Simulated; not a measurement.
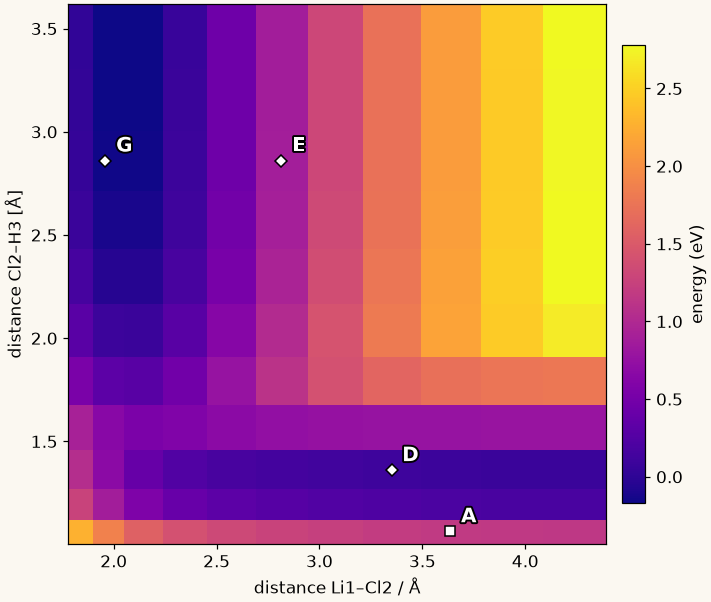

The system Li + ClH, spin multiplicity 2. Coordinates scanned: (1) distance Li1–Cl2; (2) distance Cl2–H3. Nothing is relaxed (the angle Li1–Cl2–H3 is fixed at 140 degrees). The grid has 11 × 11 points. Points are written as (first, second). All energies are given in eV relative to Li far from the relaxed ClH (each part in its own basis). Energies and slopes of some neighbouring points disagree (a jump in structure or state, or too coarse a mesh). In part of the range the unrestricted reference is strongly spin-contaminated. The calculation used UHF-CCSD(T), frozen core/def2-TZVPD.

Drawn: one coloured cell a grid point, lettered points.

> Is A the lowest point of the computed grid?

No. A lies 1.35 eV above the lowest grid point, which is at (1.960 Å, 3.464 Å).

> Rank the lettered points by energy, lowest first.

G (−0.15 eV), D (0.10 eV), E (0.88 eV), A (1.18 eV).

Run time: the CCSD(T)/def2-TZVPD run behind this (3 atoms in its input) took 29 min (wall time) on one thread of Arm Neoverse V1. The host was shared, and the program was a development build.
